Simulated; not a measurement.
# MgSn2N2: one candidate of a structure search, part 2 of 4

Where does this trial cell of MgSn2N2 go when cell and atoms are let free?

DFT PBE, scalar-relativistic, plane waves, PAW. Earlier steps stand in the parts before.

**3. Rough relaxation on the coarse mesh**

Contents of input.yaml:

```yaml
crystal:
  lattice:
    - [4.08989272, 0.0, 0.0]
    - [-2.04494636, 3.54195099, 0.0]
    - [0.0, 0.0, 6.24248424]
  atoms:
    - { symbol: Mg, position: [0.0, 0.0, 0.0] }
    - { symbol: Sn, position: [0.33333333, 0.66666667, 0.0] }
    - { symbol: Sn, position: [0.33333333, 0.66666667, 0.5] }
    - { symbol: "N", position: [0.66666667, 0.33333333, 0.78238045] }
    - { symbol: "N", position: [0.66666667, 0.33333333, 0.21761955] }
basis:
  ecutwfc: 420
kpoints:
  mp_grid: { grid: [6, 6, 4] }
hamiltonian:
  xc: pbe
scf:
  occupations: { method: gaussian, width: 0.1 }
  lower_state_search: "off"
output:
  forces: true
  stress: true
  eigenvalues: true
relax:
  adjacent_minimum: "off"
  f_tol: 0.04
  max_steps: 70
  cell: { stress_tol: 0.4 }
```

The run is started by

```bash
$ dft run input.yaml --threads 1 --pin off --max-ram 2560MiB --backend cpu --events-out ev --progress --plain --runs-dir out
```

The log of the run:

```text
Warning: RAYON_NUM_THREADS=1 ignored (pool sized by the plan → 1); use --threads N
Engine: dft, x86_64-unknown-linux-gnu
Pseudopotentials: kind: paw
Pseudopotential: Mg, paw, valence charge 10, recommended cutoff 420 eV (normal), Mg.paw
Pseudopotential: Sn, paw, valence charge 14, recommended cutoff 420 eV (normal), Sn.paw
Pseudopotential: N, paw, valence charge 5, recommended cutoff 420 eV (normal), N.paw
Functional definition: PBE
  parameter kappa = 0.804
  parameter beta = 0.06672455060314922
  exchange = pbe_x(kappa = kappa, mu = beta*pi^2/3)
  correlation = pbe_c(beta = beta)
Crystal: 5 atoms, lattice volume = 90.430 Å³
Basis set: ecut = 420 eV, 1749 PW (Γ), exchange–correlation on 60×60×90 points (8 copies of the dense FFT grid, shifted against one another)
Bands: 29, of which v1, the nominal top of the filled ones, is band 24 counted from 1 (23 counted from 0)
Symmetry: 12 space group operations
Space group: P-6m2 (ITA 187), of the structure as read, at distance tolerance 4.5e-5 Å
k-points: 21 of 144 (time reversal used)
Non-local potential: Mg, projectors of the file, l = 0: 3, l = 1: 2, l = 2: 1
Non-local potential: Sn, projectors of the file, l = 0: 2, l = 1: 2, l = 2: 2, l = 3: 2
Non-local potential: N, projectors of the file, l = 0: 2, l = 1: 2, l = 2: 1
PAW form: soft (Blöchl's): semilocal exchange-correlation on the pseudo side does not see the compensation charge
PAW one-centre angular grid: Mg, 110 points (default); XC on 64 Gauss nodes
PAW one-centre angular grid: Sn, 590 points (default); XC on 64 Gauss nodes
PAW one-centre angular grid: N, 110 points (default); XC on 64 Gauss nodes
Initial density: superposition of atomic densities (neutral atoms: chi_scale 0, normalization atom), corrected by the library's trained network
Initial wavefunctions: pseudopotential atomic-orbital guess
Functional: x = pbe(κ = 0.804, μ = 0.2195149727645171), c = pbe(β = 0.06672455060314922)
SCF iter   1: F=—  HF=-14732.048044 eV  |F-HF|=—  |Δ(HF+E_count)|=         —  Δρ=1.09e-2  dr2=7.81e-2  ethr=1.77e-3  ⟨swp⟩=6.5  Hψ=2696  notcnv=0
preconditioner: auto → Kerker (q_TF=auto, 2.455 Å⁻¹)  [metal: Δε(μ)=0.041 eV  Ē_g=15.591 eV  σ=0.100 eV  W_gap=0.22  n_scr=22 (ndim 8)  ℏωp=24.7 eV  f_vac=0.003  D(μ)=1.85/eV (n_scr^D=8)]
SCF iter   2: F=—  HF=-14732.037841 eV  |F-HF|=—  |Δ(HF+E_count)|=   1.02e-2  Δρ=4.69e-3  dr2=2.12e-2  ethr=1.63e-4  ⟨swp⟩=1.0  Hψ=777  notcnv=0
SCF iter   3: F=—  HF=-14732.034277 eV  |F-HF|=—  |Δ(HF+E_count)|=   3.56e-3  Δρ=8.22e-4  dr2=1.37e-3  ethr=4.41e-5  ⟨swp⟩=2.0  Hψ=659  notcnv=0
SCF iter   4: F=—  HF=-14732.034186 eV  |F-HF|=—  |Δ(HF+E_count)|=   9.08e-5  Δρ=1.89e-4  dr2=1.10e-4  ethr=2.86e-6  ⟨swp⟩=2.0  Hψ=740  notcnv=0
SCF iter   5: F=—  HF=-14732.034187 eV  |F-HF|=—  |Δ(HF+E_count)|=   1.09e-6  Δρ=8.12e-5  dr2=1.31e-5  ethr=2.29e-7  ⟨swp⟩=2.0  Hψ=961  notcnv=0
SCF iter   6: F=—  HF=-14732.034193 eV  |F-HF|=—  |Δ(HF+E_count)|=   5.73e-6  Δρ=2.76e-5  dr2=1.17e-6  ethr=2.72e-8  ⟨swp⟩=2.3  Hψ=967  notcnv=0
SCF iter   7: F=—  HF=-14732.034193 eV  |F-HF|=—  |Δ(HF+E_count)|=   9.04e-8  Δρ=9.90e-6  dr2=1.25e-7  ethr=2.44e-9  ⟨swp⟩=2.1  Hψ=1039  notcnv=0
SCF iter   8: F=-14732.034193 eV  HF=-14732.034193 eV  |F-HF|=1.31e-10  |Δ(HF+E_count)|=   4.63e-8  Δρ=2.63e-6  dr2=5.82e-9  ethr=2.08e-10  ⟨swp⟩=6.8  Hψ=2353  notcnv=0
SCF 1 converged in 8 iterations: F = -14732.034193 eV  dr2 = 5.82e-9
relax step   1: F+E_penalty+E_count = -14732.03419275 eV  Δ(F+E_penalty+E_count) = +0.000e0 eV  max|allowed force component| = 4.077e-2 eV/Å  Δτ_max = 0.0000 Å  P = +4.762 GPa  Ω = 90.430 Å³  (8 SCF iters, dr2 threshold 1.00e-7 eV, accepted)
Crystal: 5 atoms, lattice volume = 96.743 Å³
Basis set: ecut = 420 eV, 1863 PW (Γ), exchange–correlation on 60×60×90 points (8 copies of the dense FFT grid, shifted against one another)
Initial density: handed on by an earlier stage of this run
Initial wavefunctions: those handed on with the density
iter 1 solved again at ethr=3.19e-4 eV; its pass at ethr=3.10e-3 eV (dr2=1.53e-1 eV) is discarded
SCF iter   1: F=—  HF=-14732.153474 eV  |F-HF|=—  |Δ(HF+E_count)|=         —  Δρ=1.05e-2  dr2=1.55e-1  ethr=3.19e-4  ⟨swp⟩=1.0  Hψ=3141  notcnv=0
preconditioner: auto → LDOS  [metal: Δε(μ)=0.059 eV  Ē_g=15.417 eV  σ=0.100 eV  W_gap=0.32  n_scr=22 (ndim 8)  ℏωp=23.9 eV  f_vac=0.020  D(μ)=3.22/eV (n_scr^D=22)  β→1.0]
SCF iter   2: F=—  HF=-14732.131421 eV  |F-HF|=—  |Δ(HF+E_count)|=   2.21e-2  Δρ=1.91e-3  dr2=2.84e-3  ethr=3.19e-4  ⟨swp⟩=2.0  Hψ=790  notcnv=0
SCF iter   3: F=—  HF=-14732.132842 eV  |F-HF|=—  |Δ(HF+E_count)|=   1.42e-3  Δρ=5.32e-4  dr2=3.91e-4  ethr=5.91e-6  ⟨swp⟩=2.0  Hψ=883  notcnv=0
SCF iter   4: F=—  HF=-14732.132771 eV  |F-HF|=—  |Δ(HF+E_count)|=   7.11e-5  Δρ=1.31e-4  dr2=1.12e-5  ethr=8.15e-7  ⟨swp⟩=2.4  Hψ=844  notcnv=0
SCF iter   5: F=—  HF=-14732.132769 eV  |F-HF|=—  |Δ(HF+E_count)|=   1.54e-6  Δρ=3.89e-5  dr2=1.34e-6  ethr=1.04e-9  ⟨swp⟩=7.7  Hψ=3019  notcnv=0
SCF iter   6: F=-14732.132769 eV  HF=-14732.132769 eV  |F-HF|=5.50e-9  |Δ(HF+E_count)|=   4.43e-8  Δρ=6.14e-6  dr2=2.78e-8  ethr=1.04e-9  ⟨swp⟩=5.5  Hψ=2395  notcnv=0
SCF 2 converged in 6 iterations: F = -14732.132769 eV  dr2 = 2.78e-8
relax step   2: F+E_penalty+E_count = -14732.13276901 eV  Δ(F+E_penalty+E_count) = -9.858e-2 eV  max|allowed force component| = 3.069e-2 eV/Å  Δτ_max = 0.0220 Å  P = +0.051 GPa  Ω = 96.743 Å³  energy of the carried Pulay correction = -8.666e-3 eV  (6 SCF iters, dr2 threshold 5.00e-7 eV, accepted)
Crystal: 5 atoms, lattice volume = 96.531 Å³
Basis set: ecut = 420 eV, 1899 PW (Γ), exchange–correlation on 60×60×90 points (8 copies of the dense FFT grid, shifted against one another)
iter 1 solved again at ethr=2.52e-4 eV; its pass at ethr=3.10e-3 eV (dr2=1.21e-1 eV) is discarded
SCF iter   1: F=—  HF=-14732.170172 eV  |F-HF|=—  |Δ(HF+E_count)|=         —  Δρ=1.05e-2  dr2=1.21e-1  ethr=2.52e-4  ⟨swp⟩=1.1  Hψ=3488  notcnv=0
preconditioner: auto → LDOS  [metal: Δε(μ)=0.012 eV  Ē_g=15.378 eV  σ=0.100 eV  W_gap=0.07  n_scr=22 (ndim 8)  ℏωp=23.9 eV  f_vac=0.017  D(μ)=3.90/eV (n_scr^D=34)  β→1.0]
SCF iter   2: F=—  HF=-14732.154899 eV  |F-HF|=—  |Δ(HF+E_count)|=   1.53e-2  Δρ=2.07e-3  dr2=2.18e-3  ethr=2.51e-4  ⟨swp⟩=1.7  Hψ=635  notcnv=0
SCF iter   3: F=—  HF=-14732.155601 eV  |F-HF|=—  |Δ(HF+E_count)|=   7.02e-4  Δρ=6.02e-4  dr2=1.59e-4  ethr=4.53e-6  ⟨swp⟩=2.0  Hψ=822  notcnv=0
SCF iter   4: F=—  HF=-14732.155532 eV  |F-HF|=—  |Δ(HF+E_count)|=   6.93e-5  Δρ=9.56e-5  dr2=7.23e-6  ethr=3.31e-7  ⟨swp⟩=2.0  Hψ=821  notcnv=0
SCF iter   5: F=—  HF=-14732.155532 eV  |F-HF|=—  |Δ(HF+E_count)|=   1.57e-7  Δρ=2.42e-5  dr2=6.25e-7  ethr=1.04e-9  ⟨swp⟩=7.2  Hψ=2789  notcnv=0
SCF iter   6: F=-14732.155532 eV  HF=-14732.155532 eV  |F-HF|=7.54e-8  |Δ(HF+E_count)|=   8.09e-9  Δρ=8.59e-6  dr2=8.64e-8  ethr=1.04e-9  ⟨swp⟩=5.1  Hψ=2307  notcnv=0
SCF 3 converged in 6 iterations: F = -14732.155532 eV  dr2 = 8.64e-8
relax step   3: F+E_penalty+E_count = -14732.15553220 eV  Δ(F+E_penalty+E_count) = -2.276e-2 eV  max|allowed force component| = 8.592e-2 eV/Å  Δτ_max = 0.0099 Å  P = +0.265 GPa  Ω = 96.531 Å³  energy of the carried Pulay correction = -8.386e-3 eV  (6 SCF iters, dr2 threshold 5.00e-7 eV, accepted)
[... from here on, the SCF cycles and remarks between the steps are left out ...]
relax step   4: F+E_penalty+E_count = -14732.24451720 eV  Δ(F+E_penalty+E_count) = -8.899e-2 eV  max|allowed force component| = 5.957e-1 eV/Å  Δτ_max = 0.0973 Å  P = +0.386 GPa  Ω = 97.198 Å³  energy of the carried Pulay correction = -9.269e-3 eV  (7 SCF iters, dr2 threshold 5.00e-7 eV, accepted)
relax step   5: F+E_penalty+E_count = -14732.72349201 eV  Δ(F+E_penalty+E_count) = -4.790e-1 eV  max|allowed force component| = 1.798e0 eV/Å  Δτ_max = 0.1982 Å  P = +0.797 GPa  Ω = 98.538 Å³  energy of the carried Pulay correction = -1.103e-2 eV  (8 SCF iters, dr2 threshold 5.00e-7 eV, accepted)
relax step   6: F+E_penalty+E_count = -14733.63045068 eV  Δ(F+E_penalty+E_count) = -9.070e-1 eV  max|allowed force component| = 2.821e0 eV/Å  Δτ_max = 0.1950 Å  P = +3.323 GPa  Ω = 99.740 Å³  energy of the carried Pulay correction = -1.258e-2 eV  (8 SCF iters, dr2 threshold 5.00e-7 eV, accepted)
relax step   7: F+E_penalty+E_count = -14734.80345167 eV  Δ(F+E_penalty+E_count) = -1.173e0 eV  max|allowed force component| = 2.259e0 eV/Å  Δτ_max = 0.1948 Å  P = +15.812 GPa  Ω = 102.210 Å³  energy of the carried Pulay correction = -1.572e-2 eV  (8 SCF iters, dr2 threshold 5.00e-7 eV, accepted)
relax step   8: F+E_penalty+E_count = -14735.66372903 eV  Δ(F+E_penalty+E_count) = -8.603e-1 eV  max|allowed force component| = 1.360e0 eV/Å  Δτ_max = 0.0143 Å  P = +9.425 GPa  Ω = 112.264 Å³  energy of the carried Pulay correction = -2.769e-2 eV  (6 SCF iters, dr2 threshold 5.00e-7 eV, accepted)
relax step   9: F+E_penalty+E_count = -14736.09168124 eV  Δ(F+E_penalty+E_count) = -4.280e-1 eV  max|allowed force component| = 2.079e0 eV/Å  Δτ_max = 0.0012 Å  P = +1.019 GPa  Ω = 124.458 Å³  energy of the carried Pulay correction = -4.074e-2 eV  (6 SCF iters, dr2 threshold 5.00e-7 eV, accepted)
relax step  10: F+E_penalty+E_count = -14736.13492801 eV  Δ(F+E_penalty+E_count) = -4.325e-2 eV  max|allowed force component| = 3.696e-1 eV/Å  Δτ_max = 0.0142 Å  P = -0.626 GPa  Ω = 130.708 Å³  energy of the carried Pulay correction = -4.689e-2 eV  (7 SCF iters, dr2 threshold 5.00e-7 eV, accepted)
relax step  11: F+E_penalty+E_count = -14736.10245546 eV  Δ(F+E_penalty+E_count) = +3.247e-2 eV  max|allowed force component| = 2.556e0 eV/Å  Δτ_max = 0.0295 Å  P = +1.205 GPa  Ω = 131.029 Å³  energy of the carried Pulay correction = -4.719e-2 eV  (6 SCF iters, dr2 threshold 5.00e-7 eV, rejected (line search))
relax step  12: F+E_penalty+E_count = -14736.15738992 eV  Δ(F+E_penalty+E_count) = -2.246e-2 eV  max|allowed force component| = 6.119e-2 eV/Å  Δτ_max = 0.0027 Å  P = +0.073 GPa  Ω = 129.244 Å³  energy of the carried Pulay correction = -4.548e-2 eV  (7 SCF iters, accepted)
relax step  13: F+E_penalty+E_count = -14736.15725204 eV  Δ(F+E_penalty+E_count) = +1.379e-4 eV  max|allowed force component| = 1.257e-2 eV/Å  Δτ_max = 0.0014 Å  P = -0.011 GPa  Ω = 129.561 Å³  energy of the carried Pulay correction = -4.578e-2 eV  (4 SCF iters, dr2 threshold 2.34e-7 eV, accepted)
relax step  14: F+E_penalty+E_count = -14736.80169666 eV  Δ(F+E_penalty+E_count) = -6.444e-1 eV  max|allowed force component| = 2.763e-1 eV/Å  Δτ_max = 0.0000 Å  P = +4.503 GPa  Ω = 129.561 Å³  stress off target by 6.61e0 GPa  SCF on the basis re-selected at this cell (its energy is not comparable with the rows above)  (7 SCF iters)
relax step  15: F+E_penalty+E_count = -14737.05588926 eV  Δ(F+E_penalty+E_count) = -2.542e-1 eV  max|allowed force component| = 2.664e-1 eV/Å  Δτ_max = 0.0054 Å  P = +2.781 GPa  Ω = 138.015 Å³  energy of the carried Pulay correction = -1.062e-2 eV  (6 SCF iters, dr2 threshold 5.00e-7 eV, accepted)
relax step  16: F+E_penalty+E_count = -14737.22027396 eV  Δ(F+E_penalty+E_count) = -1.644e-1 eV  max|allowed force component| = 3.515e-1 eV/Å  Δτ_max = 0.0107 Å  P = +1.213 GPa  Ω = 149.904 Å³  energy of the carried Pulay correction = -3.377e-2 eV  (6 SCF iters, dr2 threshold 5.00e-7 eV, accepted)
relax step  17: F+E_penalty+E_count = -14737.24531962 eV  Δ(F+E_penalty+E_count) = -2.505e-2 eV  max|allowed force component| = 8.436e-2 eV/Å  Δτ_max = 0.0004 Å  P = +0.049 GPa  Ω = 157.694 Å³  energy of the carried Pulay correction = -4.927e-2 eV  (6 SCF iters, dr2 threshold 5.00e-7 eV, accepted)
relax step  18: F+E_penalty+E_count = -14737.24440948 eV  Δ(F+E_penalty+E_count) = +9.101e-4 eV  max|allowed force component| = 7.758e-3 eV/Å  Δτ_max = 0.0001 Å  P = +0.006 GPa  Ω = 158.494 Å³  energy of the carried Pulay correction = -5.083e-2 eV  (4 SCF iters, dr2 threshold 4.45e-7 eV, accepted)
relax step  19: F+E_penalty+E_count = -14737.31943034 eV  Δ(F+E_penalty+E_count) = -7.502e-2 eV  max|allowed force component| = 2.895e-2 eV/Å  Δτ_max = 0.0000 Å  P = +0.362 GPa  Ω = 158.494 Å³  stress off target by 5.24e-1 GPa  SCF on the basis re-selected at this cell (its energy is not comparable with the rows above)  (6 SCF iters)
relax step  20: F+E_penalty+E_count = -14737.32349351 eV  Δ(F+E_penalty+E_count) = -4.063e-3 eV  max|allowed force component| = 1.390e-2 eV/Å  Δτ_max = 0.0010 Å  P = +0.134 GPa  Ω = 161.675 Å³  energy of the carried Pulay correction = -2.631e-3 eV  (5 SCF iters, dr2 threshold 5.00e-7 eV, accepted)
iter 1 solved again at ethr=1.77e-7 eV; its pass at ethr=3.10e-3 eV (dr2=8.47e-5 eV) is discarded
SCF iter   1: F=—  HF=-14737.326254 eV  |F-HF|=—  |Δ(HF+E_count)|=         —  Δρ=6.32e-5  dr2=1.41e-6  ethr=1.77e-7  ⟨swp⟩=3.3  Hψ=4704  notcnv=0
preconditioner: auto → LDOS  [metal: Δε(μ)=0.031 eV  Ē_g=6.960 eV  σ=0.100 eV  W_gap=0.17  n_scr=28 (ndim 8)  ℏωp=12.4 eV  f_vac=0.141  D(μ)=4.70/eV (n_scr^D=28)  β→1.0]
SCF iter   2: F=—  HF=-14737.326251 eV  |F-HF|=—  |Δ(HF+E_count)|=   2.94e-6  Δρ=1.36e-5  dr2=2.06e-7  ethr=2.94e-9  ⟨swp⟩=2.0  Hψ=1033  notcnv=0
SCF iter   3: F=—  HF=-14737.326251 eV  |F-HF|=—  |Δ(HF+E_count)|=   6.86e-8  Δρ=3.80e-6  dr2=2.70e-8  ethr=4.30e-10  ⟨swp⟩=2.0  Hψ=1030  notcnv=0
SCF iter   4: F=—  HF=-14737.326251 eV  |F-HF|=—  |Δ(HF+E_count)|=   1.62e-9  Δρ=1.20e-6  dr2=4.12e-9  ethr=5.63e-11  ⟨swp⟩=2.0  Hψ=1008  notcnv=0
SCF iter   5: F=-14737.326251 eV  HF=-14737.326251 eV  |F-HF|=7.46e-11  |Δ(HF+E_count)|=  9.55e-10  Δρ=3.91e-7  dr2=7.66e-10  ethr=6.67e-12  ⟨swp⟩=6.1  Hψ=2430  notcnv=0
SCF 21 converged in 5 iterations: F = -14737.326251 eV  dr2 = 7.66e-10
relax step  21: F+E_penalty+E_count = -14737.32625075 eV  Δ(F+E_penalty+E_count) = -2.757e-3 eV  max|allowed force component| = 1.413e-2 eV/Å  Δτ_max = 0.0000 Å  P = +0.138 GPa  Ω = 161.675 Å³  stress off target by 1.89e-1 GPa  SCF on the basis re-selected at this cell (its energy is not comparable with the rows above)  (5 SCF iters)
basis re-selected at this cell: Δ(F+E_penalty+E_count) = -2.757e-3 eV, ΔP = +0.003 GPa vs the last step (what re-selecting the basis moved, of the pressure what is left beyond the Pulay correction that the steps carried, after the strain that the cell walked since its last selection, with what the two solves' SCF thresholds leave and, on support functions, any second-order correction that the steps lacked; it is no measure of the basis error at this ecutwfc). This SCF's stress stands 1.89e-1 GPa from its target on what of the cell is left free (relax.cell.stress_tol is 4.00e-1 GPa) and its largest allowed force component is 1.41e-2 eV/Å (relax.f_tol is 4.00e-2 eV/Å): within both
SCF converged after 5 iterations
Free energy (F): -14737.326251 eV
Harris-Foulkes:  -14737.326251 eV  (|F-HF|=7.46e-11)
Internal energy: -14737.302767 eV  (E = F + TS)
E sigma→0 (E₀):  -14737.314509 eV
Entropy (-TS):   -0.023483 eV (-4.697 meV/atom)
Fermi energy:    3.660345 eV
--- Per-component energies (eV) ---
  E_band       = -806.355387
  E_kinetic    = 696.333227
  E_local      = -5378.986229  (includes V_loc(G=0)·N_el)
  E_nonlocal   = 126.777553
  E_hartree    = 2447.627439
  E_xc         = -906.562798
  E_vxc        = -371.153705  (∫ρ·V_xc dr)
  E_paw        = -8817.663167  (= ΣΔE_a)
  E_vpaw       = -774.581362  (= ΣTr[D̂ρ^β])
  E_aug_tail   = 0.000173  (compensation charges beyond the density's cutoff)
  E_ewald      = -2904.828964
  E_smearing   = -0.023483  (= −TS)
  E_closure    = 0.000000  (closes the sum)
  Σ components = -14737.326251   (vs F -14737.326251, Δ=0.00e0)
--- Forces (eV/Å), atoms counted from 1 ---
  atom   1  Mg     0.00000000    -0.00000000    -0.00000000
  atom   2  Sn     0.00000000     0.00000000     0.00000000
  atom   3  Sn     0.00000000     0.00000000     0.00000000
  atom   4  N     -0.00000000     0.00000000     0.01412659
  atom   5  N     -0.00000000     0.00000000    -0.01412659
  max |Σ_I F_I| component: 1.93e-16 eV/Å
--- Stress (GPa, compression-positive) ---
        0.188707       0.000000      -0.000000
        0.000000       0.188707      -0.000000
       -0.000000      -0.000000       0.035310
  P = ⅓ Tr σ = 0.1376 GPa (1.376 kbar)
--- Band table (eV; the first three rows and the last of 21) ---
  k-point 0: bands = ["-73.1444", "-39.9310", "-39.8867", "-39.8867", "-20.4169", "-17.8586", "-17.8586", "-17.8513", "-17.7717", "-17.7717", "-17.1639", "-17.1639", "-17.1386", "-17.1386", "-17.1007", "-5.9837", "-4.7016", "-4.1301", "-4.1301", "-2.4142", "-0.6117", "1.2354", "2.8616", "2.8616", "3.7103", "5.2701", "5.2701", "5.8875", "5.8875"]
  k-point 1: bands = ["-73.1444", "-39.9310", "-39.8867", "-39.8867", "-20.4168", "-17.8585", "-17.8585", "-17.8106", "-17.7660", "-17.7660", "-17.1640", "-17.1640", "-17.1452", "-17.1452", "-17.1433", "-6.0127", "-4.4168", "-4.1278", "-4.1278", "-2.5387", "-1.7762", "3.0831", "3.1138", "3.1138", "3.9371", "4.8992", "4.8992", "5.5707", "5.5707"]
  k-point 2: bands = ["-73.1444", "-39.9310", "-39.8867", "-39.8867", "-20.4168", "-17.8584", "-17.8584", "-17.7639", "-17.7601", "-17.7601", "-17.1919", "-17.1641", "-17.1641", "-17.1519", "-17.1519", "-6.0384", "-4.1254", "-4.1254", "-3.8063", "-3.2986", "-2.1331", "3.6212", "3.6212", "3.9225", "4.1870", "4.1870", "5.4033", "5.4033", "5.8456"]
  k-point 20: bands = ["-73.1444", "-39.9310", "-39.8867", "-39.8867", "-20.4158", "-17.8583", "-17.8583", "-17.7638", "-17.7602", "-17.7602", "-17.1928", "-17.1636", "-17.1617", "-17.1521", "-17.1520", "-5.9942", "-4.5698", "-4.2297", "-3.2670", "-2.6823", "-2.5965", "1.8796", "2.8310", "3.2728", "3.7261", "5.1030", "5.8064", "6.5302", "6.9775"]
--- Relaxed structure (18 steps of the walk, 17 accepted, 3 SCFs on fresh bases) ---
  F+E_penalty+E_count = -14737.32625075 eV   max|allowed force component| = 1.413e-2 eV/Å   (the final SCF, on the basis selected at the relaxed cell)
  cell:  # Å, volume = 161.6752 Å³
    - [5.646353611652913, -4.679690823615401e-34, 0.0]
    - [-2.8231768058264564, 4.889885666441437, 0.0]
    - [0.0, 0.0, 5.85567150342956]
  atoms:
    - { symbol: Mg, position: [5.389447415343571e-35, 6.053731430817257e-34, 0.0] }
    - { symbol: Sn, position: [0.33333333333333326, 0.6666666666666665, 0.0] }
    - { symbol: Sn, position: [0.33333333333333326, 0.6666666666666665, 0.5] }
    - { symbol: N, position: [0.6666666666666666, 0.33333333333333326, 0.9050854540248812] }
    - { symbol: N, position: [0.6666666666666666, 0.33333333333333326, 0.09491454597511893] }
```

Run time: 75 s. Hardware: 1 thread of Intel Xeon 6975P-C (Granite Rapids), shared host; peak memory 0.45 GiB.

Step by step:

| step | energy from step 1 (eV/cell) | largest force component (eV/Å) | pressure (GPa) | volume (Å³) |
| --- | --- | --- | --- | --- |
| 1 | 0.0000 | 0.0408 | 4.76 | 90.43 |
| 2 | -0.0986 | 0.0307 | 0.05 | 96.74 |
| 3 | -0.1213 | 0.0859 | 0.27 | 96.53 |
| 4 | -0.2103 | 0.5957 | 0.39 | 97.20 |
| 5 | -0.6893 | 1.7985 | 0.80 | 98.54 |
| 6 | -1.5963 | 2.8210 | 3.32 | 99.74 |
| 7 | -2.7693 | 2.2586 | 15.81 | 102.21 |
| 8 | -3.6295 | 1.3600 | 9.43 | 112.26 |
| 9 | -4.0575 | 2.0790 | 1.02 | 124.46 |
| 10 | -4.1007 | 0.3696 | -0.63 | 130.71 |
| 11 | -4.0683 | 2.5564 | 1.20 | 131.03 |
| 12 | -4.1232 | 0.0612 | 0.07 | 129.24 |
| 13 | -4.1231 | 0.0126 | -0.01 | 129.56 |
| 14 | -4.7675 | 0.2763 | 4.50 | 129.56 |
| 15 | -5.0217 | 0.2664 | 2.78 | 138.02 |
| 16 | -5.1861 | 0.3515 | 1.21 | 149.90 |
| 17 | -5.2111 | 0.0844 | 0.05 | 157.69 |
| 18 | -5.2102 | 0.0078 | 0.01 | 158.49 |
| 19 | -5.2852 | 0.0289 | 0.36 | 158.49 |
| 20 | -5.2893 | 0.0139 | 0.13 | 161.68 |
| 21 | -5.2921 | 0.0141 | 0.14 | 161.68 |

Step 1 is the start. Steps 14, 19, 21 each repeat the geometry before them on a plane-wave basis chosen anew, so the energy can jump there without any move. Step 11 was tried and not accepted.

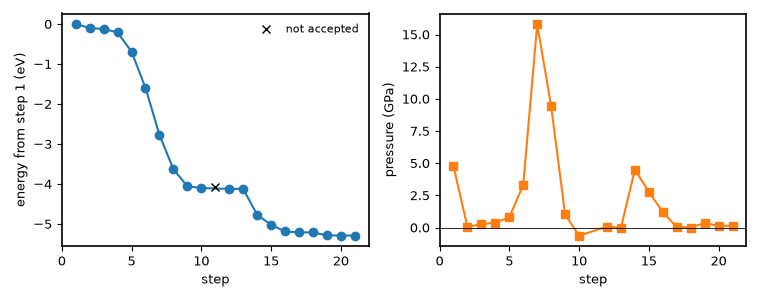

Energy and pressure along the relaxation.

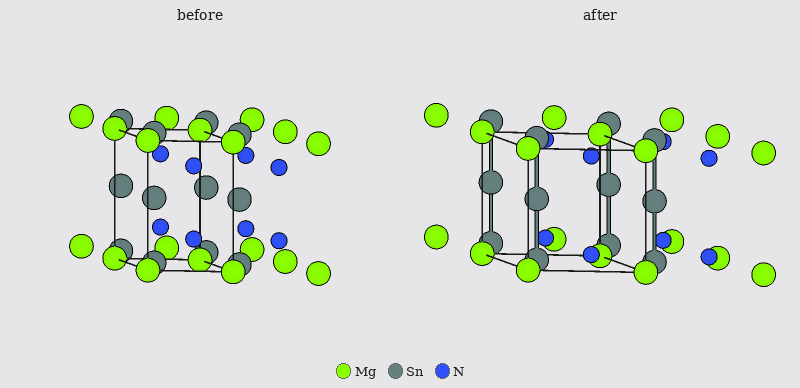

The structure before (left) and after (right) the relaxation, drawn at the same scale.

|  | before | after | change |
| --- | --- | --- | --- |
| a (Å) | 4.090 | 5.646 | +38.1 % |
| b (Å) | 4.090 | 5.646 | +38.1 % |
| c (Å) | 6.242 | 5.856 | -6.2 % |
| volume (Å³/atom) | 18.09 | 32.34 | +78.8 % |
| shortest distance (Å) | 2.361 | 1.112 | -52.9 % |
| space group (0.01 Å) | P-6m2 | P-6m2 | same |

Forces and stress were held to the start's 12 operations: a distortion of lower symmetry was not tested.

(Continued in part 3 of 4.)
